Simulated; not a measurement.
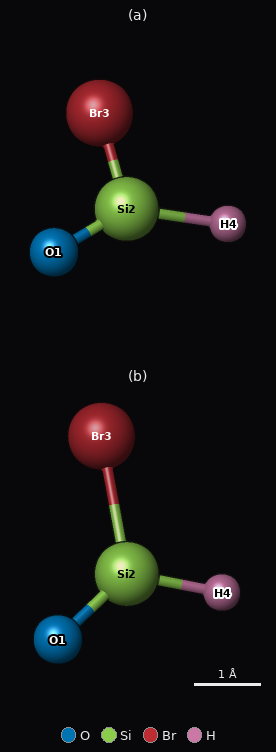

The structure of SiHOBr before (top) and after (bottom) a relaxation, at one scale.

The picture is a ball-and-stick view, seen at a tilt.

These are results of an electronic-structure code, RKS PBE-D4/def2-SVP, not measurements.

The input:
```yaml
crystal:
  periodic: [false, false, false]
  atoms:
    - {symbol: O, position_ang: [-0.118821, -1.145693, 0.895894]}
    - {symbol: Si, position_ang: [0.104288, -0.089109, 0.060270]}
    - {symbol: Br, position_ang: [-1.275882, 0.541516, -0.313070]}
    - {symbol: H, position_ang: [1.290416, 0.693285, -0.643094]}
basis:
  gaussian: {orbitals: def2-SVP}
hamiltonian: {xc: pbe, dispersion: d4}
relax: {f_tol: 0.03, max_steps: 250}
```

Run as
```bash
dft run in.yaml --threads 2 --pin off --events-out ev --progress --plain --max-ram 4352MiB
```

**What changed between the two?**

Br3 moves most after the best rigid fit: 0.61 Å. By element the largest moves are Br 0.61 Å, O 0.42 Å, H 0.16 Å, Si 0.06 Å. Some distances before and after: O1–Br3 2.376 → 3.358 Å, Si2–Br3 1.563 → 2.211 Å, O1–Si2 1.365 → 1.547 Å, Si2–H4 1.585 → 1.497 Å. Bond angles that change, for instance: O1–Si2–Br3 108.3° → 125.8°, O1–Si2–H4 140.9° → 126.1°, Br3–Si2–H4 110.8° → 108.1°. Over 7 geometry steps the energy falls by 1105.6 kJ/mol. The largest force component goes from 42 to 0.015 eV/Å. Cost: 8 s on 2 threads of Arm Neoverse V2, on a shared host.
